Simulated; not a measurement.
# Is the response still linear at 0.4 V/Å? puckered GeS 3 layers, AB

The dipole of a slab grows in proportion to a weak field along its normal. Does the weak-field slope carry to a strong field?

Set-up. Plane waves with PAW datasets (the program's set soft_2), PBE-D3(BJ); atoms held at their relaxed places, 18 Å of vacuum, dipole correction, cell area 15.88 Å², 10×12 k-points, smearing 0.02585 eV. Without field the slab has a gap of 1.29 eV.

| run | field (V/Å) | dipole (e·Å) |
| --- | --- | --- |
| run 1 | −0.10 | −0.12867 |
| run 2 | −0.05 | −0.06435 |
| run 3 | 0.00 | 0.00000 |
| run 4 | 0.05 | 0.06434 |
| run 5 | 0.10 | 0.12867 |
| run 6 | 0.40 | ? |

Q: Estimate the withheld value from the rows shown.

A least-squares line through the 5 rows shown has slope 1.286740 and intercept −0.000002; no row lies more than 0.00001 e·Å off it. A perfect conductor with that slope would be 180.95 × 1.28674 / 15.88 = 14.66 Å thick. At 0.40 it gives 1.286740 × 0.40 + (−0.000002) = 0.51469 e·Å, beyond the rows fitted. Rounding and scatter of the rows alone allow about ±0.00004 e·Å there.

The run itself gives 0.51503 e·Å: a miss of +0.00034 e·Å. That is under 1 % of the induced dipole, so the response is still linear.

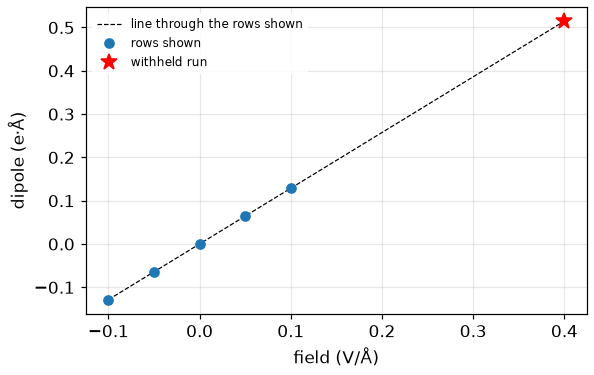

The fit and the withheld run.

Caveats: Ions are held, so this is the electronic response. Of the series that stay linear within 1 %, this collection keeps about one in seven, and it keeps all that bend.

Wall times in the study that this comes from, which may hold more runs than are used here (PBE-D3(BJ), GeS, 12 atoms, cutoff 420 eV), all on 4 threads of Intel Xeon at 2.50GHz (Skylake/Cascade Lake), shared host:

| run | k-mesh | runs | wall time |
| --- | --- | --- | --- |
| cell relaxation | 8×8×1 | 1 | 9 min |
| SCF, bands and DOS | 10×12×1 | 1 | 2.4 min |
| SCF and bands | 10×12×1 | 10 | 2.5 to 2.7 min each |
